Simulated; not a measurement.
# Germanene bilayer from above and from the side

Germanene bilayer; a = 4.008 Å in the plane. Cell and atoms were relaxed with PBE with D3(BJ) dispersion.

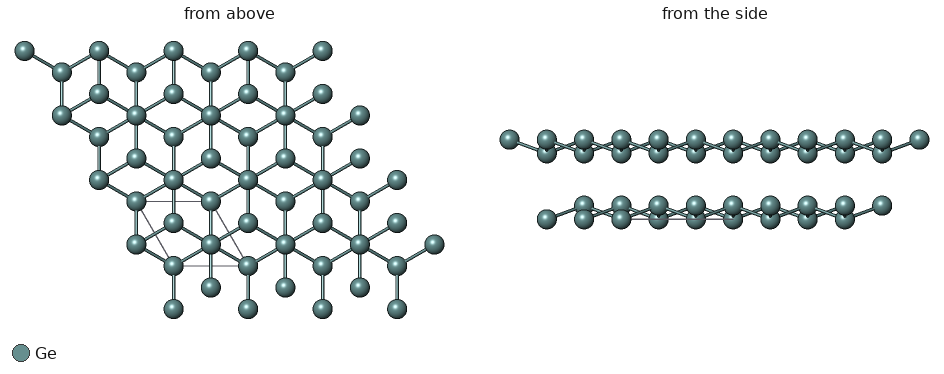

Two layers lie on one another. The gap between them, from the highest nuclei of one to the lowest of the next, measures 2.81 Å, and no bonds cross it. The closest atoms on its two sides are 3.64 Å apart. Around each Ge lie three Ge, in a flat triangle, 2.43 Å away.

The run (cell relaxation, PBE-D3(BJ), Ge, 4 atoms, k-mesh 12×12×1, cutoff 420 eV) took 40 s on 4 threads of Arm Neoverse V1, shared host.
